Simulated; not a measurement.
# YbSn: a line through a two-coordinate scan, part 2 of 2

Aim: follow the energy of YbSn (P4/mmm, No. 123; 2 atoms in the cell) along one coordinate, amplitude of mode 6 (133 cm⁻¹), with the other held at normal strain along z = 2.33 %.

DFT PBEsol, scalar-relativistic, plane waves, PAW. Earlier steps stand in the parts before.

## (6) Point (−0.058 Å, 2.33 %)

Contents of input.yaml:

```yaml
crystal:
  lattice:
    - [3.3987954699, 0.0, 0.0]
    - [0.0, 3.3987954699, 0.0]
    - [0.0, 0.0, 4.5014765757]
  atoms:
    - { symbol: Yb, position: [0.0, 0.0, 0.0089822972] }
    - { symbol: Sn, position: [0.5, 0.5, 0.4869060565] }
basis:
  ecutwfc: 420
kpoints:
  mp_grid: { grid: [14, 14, 10] }
hamiltonian:
  xc: pbesol
scf:
  occupations: { method: gaussian, width: 0.15 }
output:
  forces: true
  stress: true
  eigenvalues: true
  write_density: true
  write_potential: true
  elf: true
  volumetric_format: npy
```

On the command line:

```bash
$ dft run input.yaml --threads 2 --pin off --max-ram 5120MiB --backend cpu --events-out ev --progress --plain --runs-dir out
```

The log of the run:

```text
[... 32 lines left out ...]
SCF 1 converged in 7 iterations: F = -19627.647557 eV  dr2 = 7.10e-8
SCF converged after 7 iterations
Free energy (F): -19627.647557 eV
Harris-Foulkes:  -19627.647557 eV  (|F-HF|=5.23e-8)
Internal energy: -19627.632307 eV  (E = F + TS)
E sigma→0 (E₀):  -19627.639932 eV
Entropy (-TS):   -0.015250 eV (-7.625 meV/atom)
Fermi energy:    13.219333 eV
--- Per-component energies (eV) ---
  E_band       = 15.559506
  E_kinetic    = 546.759268
  E_local      = -6702.917989  (includes V_loc(G=0)·N_el)
  E_nonlocal   = 520.267460
  E_hartree    = 3096.237396
  E_xc         = -543.276540
  E_vxc        = -302.414668  (∫ρ·V_xc dr)
  E_paw        = -11300.805258  (= ΣΔE_a)
  E_vpaw       = -238.601558  (= ΣTr[D̂ρ^β])
  E_aug_tail   = 0.000002  (compensation charges beyond the density's cutoff)
  E_ewald      = -5245.310678
  E_core_change = 1.414034  (= ΣΔE_core)
  E_smearing   = -0.015250  (= −TS)
  E_closure    = 0.000000  (closes the sum)
  Σ components = -19627.647557   (vs F -19627.647557, Δ=0.00e0)
--- Forces (eV/Å), atoms counted from 1 ---
  atom   1  Yb    -0.00000000     0.00000000    -0.41749945
  atom   2  Sn    -0.00000000     0.00000000     0.41752153
  max |Σ_I F_I| component: 2.21e-5 eV/Å
--- Stress (GPa, compression-positive) ---
       -0.509844       0.000000      -0.000000
        0.000000      -0.509844       0.000000
       -0.000000       0.000000      -2.352906
  P = ⅓ Tr σ = -1.1242 GPa (-11.242 kbar)
--- Band table (eV; the first three rows and the last of 216) ---
  k-point 0: bands = ["-38.3223", "-10.6886", "-10.5178", "-10.5178", "-7.9467", "-7.8112", "-7.7997", "-7.7776", "-7.7776", "3.5359", "11.9975", "12.3982", "12.7113", "12.7554", "12.7554", "12.7917", "12.7918", "12.7918", "13.1438", "13.8642", "16.8911", "16.8911", "18.2061"]
  k-point 1: bands = ["-38.3223", "-10.6926", "-10.5183", "-10.5183", "-7.9467", "-7.8112", "-7.7988", "-7.7766", "-7.7766", "3.6146", "11.1196", "12.6951", "12.7098", "12.7564", "12.7564", "12.7918", "12.7951", "12.7951", "13.6663", "13.8824", "16.5705", "16.5705", "18.6478"]
  k-point 2: bands = ["-38.3222", "-10.7032", "-10.5196", "-10.5196", "-7.9465", "-7.8111", "-7.7964", "-7.7741", "-7.7741", "3.8393", "10.0238", "12.7059", "12.7423", "12.7585", "12.7585", "12.7919", "12.8047", "12.8047", "13.9309", "14.5555", "16.0698", "16.0698", "19.4898"]
  k-point 215: bands = ["-38.2857", "-10.8994", "-10.8994", "-10.6265", "-7.8809", "-7.8002", "-7.8002", "-7.7324", "-7.7115", "8.6284", "10.3951", "10.3951", "10.8082", "12.7495", "12.7495", "12.8027", "12.8027", "12.8116", "12.8393", "12.8661", "16.4208", "17.2510", "17.2510"]
```

Run time: 12 s. Hardware: 2 threads of Intel Xeon at 2.60GHz (Ice Lake), shared host; peak memory 0.58 GiB.

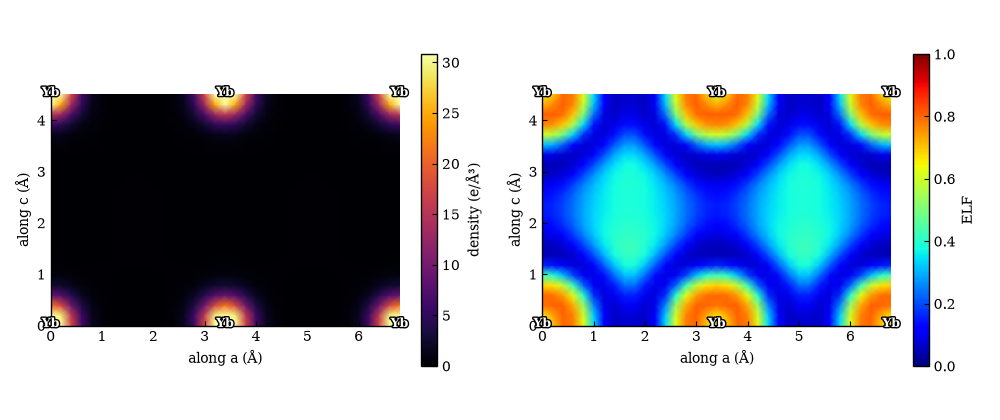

Density (left) and ELF (right) in a lattice plane of the grid's cell (edges 3.40 and 4.50 Å, at 0.000 of the third edge), which holds Yb. Only atoms in the plane are labelled; the density scale stops at 30.83 e/Å³. Both are smooth fields of the valence electrons: close to the nuclei they are not physical.

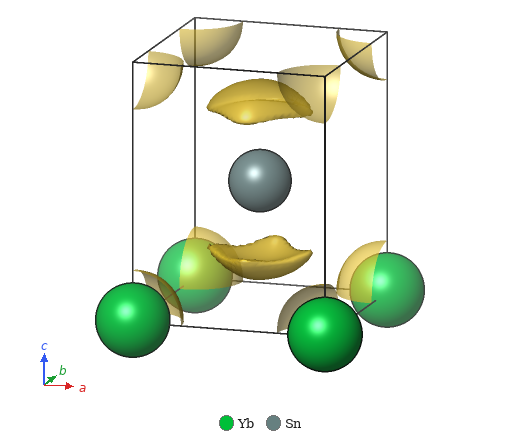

Surface of ELF = 0.56, drawn in one cell.

The highest ELF values outside the cores: 0.62 beside Sn, off the lines to its neighbours, 1.5 Å from Sn.

Energy on the map's scale: 31 meV.

## (7) Grid point (−0.038 Å, 2.33 %)

Contents of input.yaml:

```yaml
crystal:
  lattice:
    - [3.3987954699, 0.0, 0.0]
    - [0.0, 3.3987954699, 0.0]
    - [0.0, 0.0, 4.5014765757]
  atoms:
    - { symbol: Yb, position: [0.0, 0.0, 0.0059881981] }
    - { symbol: Sn, position: [0.5, 0.5, 0.4912707043] }
basis:
  ecutwfc: 420
kpoints:
  mp_grid: { grid: [14, 14, 10] }
hamiltonian:
  xc: pbesol
scf:
  occupations: { method: gaussian, width: 0.15 }
output:
  forces: true
  stress: true
  eigenvalues: true
```

On the command line:

```bash
$ dft run input.yaml --threads 2 --pin off --max-ram 5120MiB --backend cpu --events-out ev --progress --plain --runs-dir out
```

The log of the run:

```text
Warning: RAYON_NUM_THREADS=2 ignored (pool sized by the plan → 2); use --threads N
[... 7 set-up lines as earlier in the session ...]
Crystal: 2 atoms, lattice volume = 52.000 Å³
Basis set: ecut = 420 eV, 1027 PW (Γ), exchange–correlation on 48×48×64 points (8 copies of the dense FFT grid, shifted against one another)
Bands: 23, of which v1, the nominal top of the filled ones, is band 19 counted from 1 (18 counted from 0)
[... 2 set-up lines as earlier in the session ...]
k-points: 216 of 1960 (time reversal used)
[... 10 set-up lines as earlier in the session ...]
SCF iter   1: F=—  HF=-19627.663610 eV  |F-HF|=—  |Δ(HF+E_count)|=         —  Δρ=5.15e-3  dr2=1.14e-2  ethr=1.77e-3  ⟨swp⟩=5.7  Hψ=21923  notcnv=0
preconditioner: auto → Kerker (q_TF=auto, 2.589 Å⁻¹)  [metal: Δε(μ)=0.011 eV  Ē_g=13.237 eV  σ=0.150 eV  W_gap=0.04  n_scr=14 (ndim 8)  ℏωp=30.9 eV  f_vac=0.000  D(μ)=1.25/eV (n_scr^D=6)]
SCF iter   2: F=—  HF=-19627.659849 eV  |F-HF|=—  |Δ(HF+E_count)|=   3.76e-3  Δρ=2.28e-3  dr2=2.74e-3  ethr=3.00e-5  ⟨swp⟩=2.1  Hψ=10101  notcnv=0
SCF iter   3: F=—  HF=-19627.659156 eV  |F-HF|=—  |Δ(HF+E_count)|=   6.94e-4  Δρ=7.99e-4  dr2=5.39e-4  ethr=7.21e-6  ⟨swp⟩=2.6  Hψ=7588  notcnv=0
SCF iter   4: F=—  HF=-19627.659103 eV  |F-HF|=—  |Δ(HF+E_count)|=   5.27e-5  Δρ=2.19e-4  dr2=5.41e-5  ethr=1.42e-6  ⟨swp⟩=2.2  Hψ=7271  notcnv=0
SCF iter   5: F=—  HF=-19627.659100 eV  |F-HF|=—  |Δ(HF+E_count)|=   2.70e-6  Δρ=8.61e-5  dr2=4.37e-6  ethr=1.42e-7  ⟨swp⟩=2.2  Hψ=7828  notcnv=0
SCF iter   6: F=—  HF=-19627.659100 eV  |F-HF|=—  |Δ(HF+E_count)|=   2.38e-7  Δρ=2.55e-5  dr2=4.41e-7  ethr=1.15e-8  ⟨swp⟩=2.0  Hψ=9080  notcnv=0
SCF iter   7: F=-19627.659100 eV  HF=-19627.659100 eV  |F-HF|=4.89e-8  |Δ(HF+E_count)|=   1.97e-7  Δρ=1.05e-5  dr2=6.75e-8  ethr=2.63e-10  ⟨swp⟩=8.0  Hψ=30233  notcnv=0
SCF 1 converged in 7 iterations: F = -19627.659100 eV  dr2 = 6.75e-8
SCF converged after 7 iterations
Free energy (F): -19627.659100 eV
Harris-Foulkes:  -19627.659100 eV  (|F-HF|=4.89e-8)
Internal energy: -19627.643834 eV  (E = F + TS)
E sigma→0 (E₀):  -19627.651467 eV
Entropy (-TS):   -0.015265 eV (-7.633 meV/atom)
Fermi energy:    13.218931 eV
--- Per-component energies (eV) ---
  E_band       = 15.622817
  E_kinetic    = 546.683691
  E_local      = -6699.025474  (includes V_loc(G=0)·N_el)
  E_nonlocal   = 520.295325
  E_hartree    = 3094.338467
  E_xc         = -543.248245
  E_vxc        = -302.378022  (∫ρ·V_xc dr)
  E_paw        = -11300.821397  (= ΣΔE_a)
  E_vpaw       = -238.622471  (= ΣTr[D̂ρ^β])
  E_aug_tail   = 0.000002  (compensation charges beyond the density's cutoff)
  E_ewald      = -5247.280236
  E_core_change = 1.414034  (= ΣΔE_core)
  E_smearing   = -0.015265  (= −TS)
  E_closure    = 0.000000  (closes the sum)
  Σ components = -19627.659100   (vs F -19627.659100, Δ=0.00e0)
--- Forces (eV/Å), atoms counted from 1 ---
  atom   1  Yb    -0.00000000     0.00000000    -0.27908646
  atom   2  Sn    -0.00000000     0.00000000     0.27910197
  max |Σ_I F_I| component: 1.55e-5 eV/Å
--- Stress (GPa, compression-positive) ---
       -0.649018       0.000000      -0.000000
        0.000000      -0.649018       0.000000
       -0.000000       0.000000      -2.426984
  P = ⅓ Tr σ = -1.2417 GPa (-12.417 kbar)
--- Band table (eV; the first three rows and the last of 216) ---
  k-point 0: bands = ["-38.3216", "-10.6867", "-10.5166", "-10.5166", "-7.9452", "-7.8094", "-7.7976", "-7.7757", "-7.7757", "3.5370", "12.0511", "12.3565", "12.7131", "12.7574", "12.7574", "12.7934", "12.7935", "12.7935", "13.1280", "13.8691", "16.9147", "16.9147", "18.1816"]
  k-point 1: bands = ["-38.3215", "-10.6907", "-10.5171", "-10.5171", "-7.9451", "-7.8094", "-7.7966", "-7.7747", "-7.7747", "3.6160", "11.1286", "12.6959", "12.7116", "12.7583", "12.7583", "12.7934", "12.7968", "12.7968", "13.6525", "13.8873", "16.5848", "16.5848", "18.6329"]
  k-point 2: bands = ["-38.3215", "-10.7013", "-10.5183", "-10.5183", "-7.9449", "-7.8093", "-7.7942", "-7.7722", "-7.7722", "3.8411", "10.0260", "12.7077", "12.7442", "12.7604", "12.7604", "12.7935", "12.8065", "12.8065", "13.9359", "14.5470", "16.0777", "16.0777", "19.4953"]
  k-point 215: bands = ["-38.2850", "-10.8977", "-10.8977", "-10.6245", "-7.8795", "-7.7985", "-7.7985", "-7.7309", "-7.7094", "8.6452", "10.3974", "10.3974", "10.7957", "12.7513", "12.7513", "12.8042", "12.8042", "12.8133", "12.8409", "12.8675", "16.4202", "17.2543", "17.2543"]
```

It took 8.5 s on 2 threads of Intel Xeon at 2.60GHz (Ice Lake), shared host; peak memory 0.57 GiB.

That is 19 meV from the zero.

## (8) Point (−0.019 Å, 2.33 %)

Edit input.yaml of step 7 so:

```diff
@@ -6,4 +6,4 @@
   atoms:
-    - { symbol: Yb, position: [0.0, 0.0, 0.0059881981] }
-    - { symbol: Sn, position: [0.5, 0.5, 0.4912707043] }
+    - { symbol: Yb, position: [0.0, 0.0, 0.0029940991] }
+    - { symbol: Sn, position: [0.5, 0.5, 0.4956353522] }
 basis:
```

On the command line:

```bash
$ dft run input.yaml --threads 2 --pin off --max-ram 5120MiB --backend cpu --events-out ev --progress --plain --runs-dir out
```

The log of the run:

```text
[... 32 lines left out ...]
SCF 1 converged in 7 iterations: F = -19627.666040 eV  dr2 = 6.26e-8
SCF converged after 7 iterations
Free energy (F): -19627.666040 eV
Harris-Foulkes:  -19627.666040 eV  (|F-HF|=3.52e-8)
Internal energy: -19627.650772 eV  (E = F + TS)
E sigma→0 (E₀):  -19627.658406 eV
Entropy (-TS):   -0.015268 eV (-7.634 meV/atom)
Fermi energy:    13.218816 eV
--- Per-component energies (eV) ---
  E_band       = 15.661423
  E_kinetic    = 546.637969
  E_local      = -6696.692132  (includes V_loc(G=0)·N_el)
  E_nonlocal   = 520.312524
  E_hartree    = 3093.201851
  E_xc         = -543.231124
  E_vxc        = -302.355836  (∫ρ·V_xc dr)
  E_paw        = -11300.830701  (= ΣΔE_a)
  E_vpaw       = -238.637042  (= ΣTr[D̂ρ^β])
  E_aug_tail   = 0.000002  (compensation charges beyond the density's cutoff)
  E_ewald      = -5248.463196
  E_core_change = 1.414034  (= ΣΔE_core)
  E_smearing   = -0.015268  (= −TS)
  E_closure    = 0.000000  (closes the sum)
  Σ components = -19627.666040   (vs F -19627.666040, Δ=0.00e0)
--- Forces (eV/Å), atoms counted from 1 ---
  atom   1  Yb    -0.00000000     0.00000000    -0.13975331
  atom   2  Sn     0.00000000     0.00000000     0.13976098
  max |Σ_I F_I| component: 7.67e-6 eV/Å
--- Stress (GPa, compression-positive) ---
       -0.731384       0.000000      -0.000000
        0.000000      -0.731384       0.000000
       -0.000000       0.000000      -2.473546
  P = ⅓ Tr σ = -1.3121 GPa (-13.121 kbar)
--- Band table (eV; the first three rows and the last of 216) ---
  k-point 0: bands = ["-38.3211", "-10.6855", "-10.5158", "-10.5158", "-7.9443", "-7.8083", "-7.7963", "-7.7746", "-7.7746", "3.5377", "12.0937", "12.3209", "12.7143", "12.7586", "12.7586", "12.7944", "12.7946", "12.7946", "13.1187", "13.8720", "16.9294", "16.9294", "18.1664"]
  k-point 1: bands = ["-38.3210", "-10.6895", "-10.5163", "-10.5163", "-7.9442", "-7.8083", "-7.7954", "-7.7736", "-7.7736", "3.6167", "11.1341", "12.6963", "12.7127", "12.7595", "12.7595", "12.7945", "12.7979", "12.7979", "13.6442", "13.8902", "16.5935", "16.5935", "18.6238"]
  k-point 2: bands = ["-38.3209", "-10.7001", "-10.5175", "-10.5175", "-7.9440", "-7.8082", "-7.7929", "-7.7711", "-7.7711", "3.8422", "10.0273", "12.7088", "12.7454", "12.7616", "12.7616", "12.7946", "12.8076", "12.8076", "13.9390", "14.5419", "16.0824", "16.0824", "19.4967"]
  k-point 215: bands = ["-38.2845", "-10.8967", "-10.8967", "-10.6233", "-7.8787", "-7.7974", "-7.7974", "-7.7301", "-7.7081", "8.6554", "10.3987", "10.3987", "10.7881", "12.7524", "12.7524", "12.8052", "12.8052", "12.8144", "12.8419", "12.8683", "16.4199", "17.2563", "17.2563"]
```

Run time: 8.9 s. Hardware: 2 threads of Intel Xeon at 2.60GHz (Ice Lake), shared host; peak memory 0.57 GiB.

Energy on the map's scale: 12 meV.

## (9) The run at (0.000 Å, 2.33 %)

Edit input.yaml of step 8 so:

```diff
@@ -6,4 +6,4 @@
   atoms:
-    - { symbol: Yb, position: [0.0, 0.0, 0.0029940991] }
-    - { symbol: Sn, position: [0.5, 0.5, 0.4956353522] }
+    - { symbol: Yb, position: [0.0, 0.0, 0.0] }
+    - { symbol: Sn, position: [0.5, 0.5, 0.5] }
 basis:
```

On the command line:

```bash
$ dft run input.yaml --threads 2 --pin off --max-ram 5120MiB --backend cpu --events-out ev --progress --plain --runs-dir out
```

The log of the run:

```text
Warning: RAYON_NUM_THREADS=2 ignored (pool sized by the plan → 2); use --threads N
[... 7 set-up lines as earlier in the session ...]
Crystal: 2 atoms, lattice volume = 52.000 Å³
Basis set: ecut = 420 eV, 1027 PW (Γ), exchange–correlation on 48×48×64 points (8 copies of the dense FFT grid, shifted against one another)
Bands: 23, of which v1, the nominal top of the filled ones, is band 19 counted from 1 (18 counted from 0)
Symmetry: 16 space group operations
Space group: P4/mmm (ITA 123), of the structure as read, at distance tolerance 3.7e-5 Å
k-points: 216 of 1960
[... 10 set-up lines as earlier in the session ...]
SCF iter   1: F=—  HF=-19627.672759 eV  |F-HF|=—  |Δ(HF+E_count)|=         —  Δρ=5.13e-3  dr2=1.13e-2  ethr=1.77e-3  ⟨swp⟩=5.7  Hψ=22008  notcnv=0
preconditioner: auto → Kerker (q_TF=auto, 2.589 Å⁻¹)  [metal: Δε(μ)=0.006 eV  Ē_g=13.238 eV  σ=0.150 eV  W_gap=0.02  n_scr=14 (ndim 8)  ℏωp=30.9 eV  f_vac=0.000  D(μ)=1.25/eV (n_scr^D=6)]
SCF iter   2: F=—  HF=-19627.669098 eV  |F-HF|=—  |Δ(HF+E_count)|=   3.66e-3  Δρ=2.29e-3  dr2=2.74e-3  ethr=2.98e-5  ⟨swp⟩=2.1  Hψ=9984  notcnv=0
SCF iter   3: F=—  HF=-19627.668404 eV  |F-HF|=—  |Δ(HF+E_count)|=   6.93e-4  Δρ=7.76e-4  dr2=5.10e-4  ethr=7.20e-6  ⟨swp⟩=2.6  Hψ=7507  notcnv=0
SCF iter   4: F=—  HF=-19627.668358 eV  |F-HF|=—  |Δ(HF+E_count)|=   4.64e-5  Δρ=2.15e-4  dr2=4.97e-5  ethr=1.34e-6  ⟨swp⟩=2.2  Hψ=7397  notcnv=0
SCF iter   5: F=—  HF=-19627.668356 eV  |F-HF|=—  |Δ(HF+E_count)|=   2.33e-6  Δρ=8.31e-5  dr2=4.07e-6  ethr=1.31e-7  ⟨swp⟩=2.2  Hψ=7817  notcnv=0
SCF iter   6: F=—  HF=-19627.668356 eV  |F-HF|=—  |Δ(HF+E_count)|=   1.96e-7  Δρ=2.34e-5  dr2=3.77e-7  ethr=1.07e-8  ⟨swp⟩=2.0  Hψ=9080  notcnv=0
SCF iter   7: F=-19627.668356 eV  HF=-19627.668356 eV  |F-HF|=2.92e-8  |Δ(HF+E_count)|=   1.85e-7  Δρ=1.03e-5  dr2=6.17e-8  ethr=2.63e-10  ⟨swp⟩=8.0  Hψ=29815  notcnv=0
SCF 1 converged in 7 iterations: F = -19627.668356 eV  dr2 = 6.17e-8
SCF converged after 7 iterations
Free energy (F): -19627.668356 eV
Harris-Foulkes:  -19627.668356 eV  (|F-HF|=2.92e-8)
Internal energy: -19627.653088 eV  (E = F + TS)
E sigma→0 (E₀):  -19627.660722 eV
Entropy (-TS):   -0.015268 eV (-7.634 meV/atom)
Fermi energy:    13.218798 eV
--- Per-component energies (eV) ---
  E_band       = 15.674390
  E_kinetic    = 546.622655
  E_local      = -6695.915189  (includes V_loc(G=0)·N_el)
  E_nonlocal   = 520.318307
  E_hartree    = 3092.823834
  E_xc         = -543.225382
  E_vxc        = -302.348393  (∫ρ·V_xc dr)
  E_paw        = -11300.833629  (= ΣΔE_a)
  E_vpaw       = -238.642164  (= ΣTr[D̂ρ^β])
  E_aug_tail   = 0.000002  (compensation charges beyond the density's cutoff)
  E_ewald      = -5248.857720
  E_core_change = 1.414034  (= ΣΔE_core)
  E_smearing   = -0.015268  (= −TS)
  E_closure    = 0.000000  (closes the sum)
  Σ components = -19627.668356   (vs F -19627.668356, Δ=0.00e0)
--- Forces (eV/Å), atoms counted from 1 ---
  atom   1  Yb    -0.00000000    -0.00000000     0.00000000
  atom   2  Sn    -0.00000000     0.00000000     0.00000000
  max |Σ_I F_I| component: 4.54e-30 eV/Å
--- Stress (GPa, compression-positive) ---
       -0.758634       0.000000       0.000000
        0.000000      -0.758634       0.000000
        0.000000       0.000000      -2.489408
  P = ⅓ Tr σ = -1.3356 GPa (-13.356 kbar)
--- Band table (eV; the first three rows and the last of 216) ---
  k-point 0: bands = ["-38.3209", "-10.6851", "-10.5155", "-10.5155", "-7.9440", "-7.8080", "-7.7959", "-7.7742", "-7.7742", "3.5379", "12.1116", "12.3052", "12.7146", "12.7590", "12.7590", "12.7948", "12.7949", "12.7949", "13.1156", "13.8730", "16.9344", "16.9344", "18.1613"]
  k-point 1: bands = ["-38.3209", "-10.6891", "-10.5160", "-10.5160", "-7.9439", "-7.8079", "-7.7950", "-7.7733", "-7.7733", "3.6170", "11.1359", "12.6965", "12.7131", "12.7599", "12.7599", "12.7948", "12.7983", "12.7983", "13.6414", "13.8912", "16.5964", "16.5964", "18.6208"]
  k-point 2: bands = ["-38.3208", "-10.6997", "-10.5173", "-10.5173", "-7.9437", "-7.8079", "-7.7925", "-7.7707", "-7.7707", "3.8426", "10.0277", "12.7092", "12.7457", "12.7620", "12.7620", "12.7949", "12.8079", "12.8079", "13.9400", "14.5402", "16.0840", "16.0840", "19.4951"]
  k-point 215: bands = ["-38.2843", "-10.8964", "-10.8964", "-10.6228", "-7.8784", "-7.7971", "-7.7971", "-7.7298", "-7.7077", "8.6588", "10.3992", "10.3992", "10.7856", "12.7527", "12.7527", "12.8055", "12.8055", "12.8148", "12.8422", "12.8686", "16.4198", "17.2570", "17.2570"]
```

Run time: 5.4 s. Hardware: 2 threads of Intel Xeon at 2.60GHz (Ice Lake), shared host; peak memory 0.52 GiB.

That is 10 meV from the zero.

## (10) Results

The summary covers parts 1 to 2.

| amplitude of mode 6 (133 cm⁻¹), largest displacement in the unstrained cell (Å) | step | energy (meV) | slope (meV per Å) | pressure (GPa) | largest force on an atom (eV/Å) |
| --- | --- | --- | --- | --- | --- |
| −0.096 | 3 | 68 | −1189 | −0.75 | 0.69 |
| −0.077 | 4 | 47 | −957 | −0.96 | 0.55 |
| −0.058 | 6 | 31 | −720 | −1.12 | 0.42 |
| −0.038 | 7 | 19 | −482 | −1.24 | 0.28 |
| −0.019 | 8 | 12 | −241 | −1.31 | 0.14 |
| 0.000 | 9 | 10 | 0 | −1.34 | 0.00 |
| 0.019 | – | 12 | 241 | −1.31 | 0.14 |
| 0.038 | – | 19 | 482 | −1.24 | 0.28 |
| 0.058 | – | 31 | 720 | −1.12 | 0.42 |
| 0.077 | – | 47 | 957 | −0.96 | 0.55 |
| 0.096 | – | 68 | 1189 | −0.75 | 0.69 |

Energies count from the relaxed high-symmetry cell. Rows without a step come from runs not printed here or follow by symmetry. Slopes come from the forces (and the stress, where the cell changes), not from differences of energies.

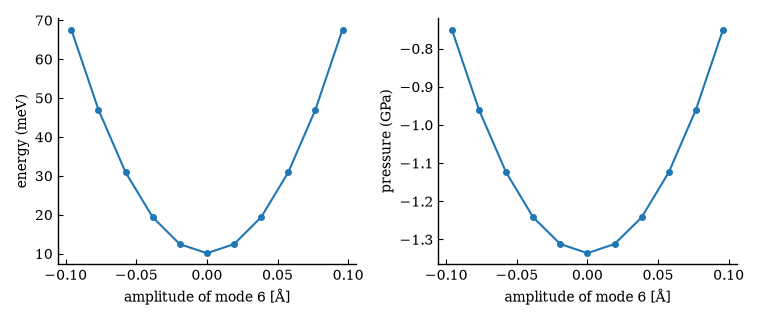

Energy and pressure along the line.

```
                                                                              run                                                                                            outcome
step 5, run with xc lda, dr2_threshold 1.0e-11, ecutwfc left out (against step 4)  converged; the pressure goes from -1.0 to -3.2 GPa; the largest force goes from 0.55 to 0.50 eV/Å
```

**Reading.** The lowest point of the line is at 0.000 Å, 10 meV from the zero. A fit to energies and slopes at the lowest point and its two neighbours puts the minimum at 0.0000 Å, with a curvature of about 13000 meV per Å². The highest point computed, at −0.096 Å, lies 58 meV above the lowest. This is one cut through a surface in two coordinates; the map's lowest point lies off it. With the other coordinates free, the energies away from the reference would be the same or lower. The runs treat Yb without spin-orbit coupling.
